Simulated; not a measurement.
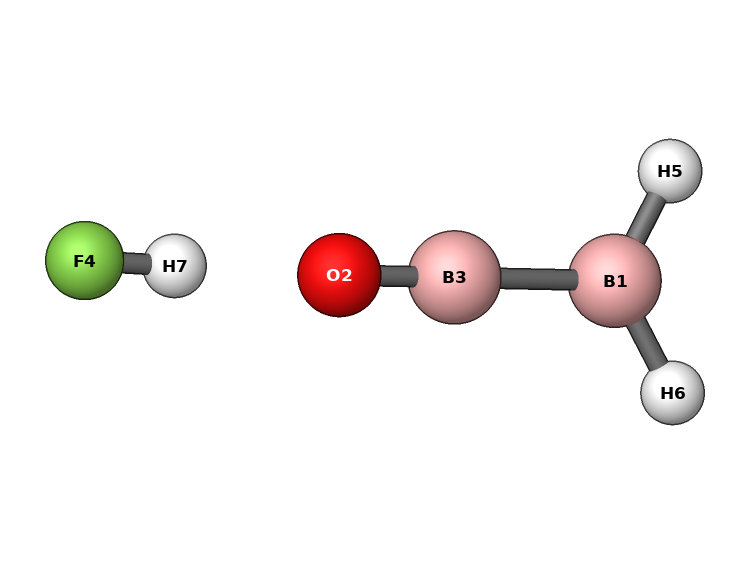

The questions are on Mulliken charges. The computed structure is the end point of a PBE0-D4/def2-TZVP optimisation. No frequency run is at hand to confirm it as a minimum. Level of theory: RKS PBE0-D4/def2-TZVP.

Give the Mulliken charges atom by atom.

```json
{"atom": "B1", "value (e)": "0.14"}
{"atom": "O2", "value (e)": "−0.22"}
{"atom": "B3", "value (e)": "−0.05"}
{"atom": "F4", "value (e)": "−0.46"}
{"atom": "H5", "value (e)": "0.07"}
{"atom": "H6", "value (e)": "0.07"}
{"atom": "H7", "value (e)": "0.44"}
```

Mulliken values depend strongly on the basis set and can even reverse the polarity of a bond.

Time and hardware: the PBE0-D4/def2-TZVP run behind this (7 atoms in its input) took 7.5 s of wall time on 2 threads of AMD EPYC 9R45. The host was shared, so the time is rough. The program was a development build.
